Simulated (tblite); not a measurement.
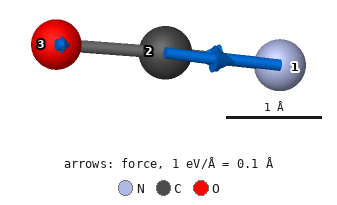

Starting geometry of CNO (charge −1) with the computed forces as blue arrows. Style: ball-and-stick. Shown at a tilt.

All numbers below come from GFN2-xTB geometry optimisation, gas phase in tblite 0.8.0. 

What follows when this structure is relaxed?

Answer. It isn't relaxed: the largest force vector, on N1, is 9.41 eV/Å. The atoms end up moving mostly along the starting forces (cosine between the two patterns 0.88). After 9 geometry steps the energy has fallen by 0.675 eV. The largest move after the best rigid fit is that of N1, 0.087 Å. Largest moves by element: N 0.087 Å, O 0.051 Å, C 0.038 Å. Some distances before and after: N1–C2 1.290 → 1.168 Å, C2–O3 1.229 → 1.213 Å.

Cost: the GFN2-xTB geometry optimisation behind this (3 atoms in its input) took 0.02 s on one thread of Arm Neoverse V1, with a peak memory of 0.18 GiB. The host was shared with other jobs.
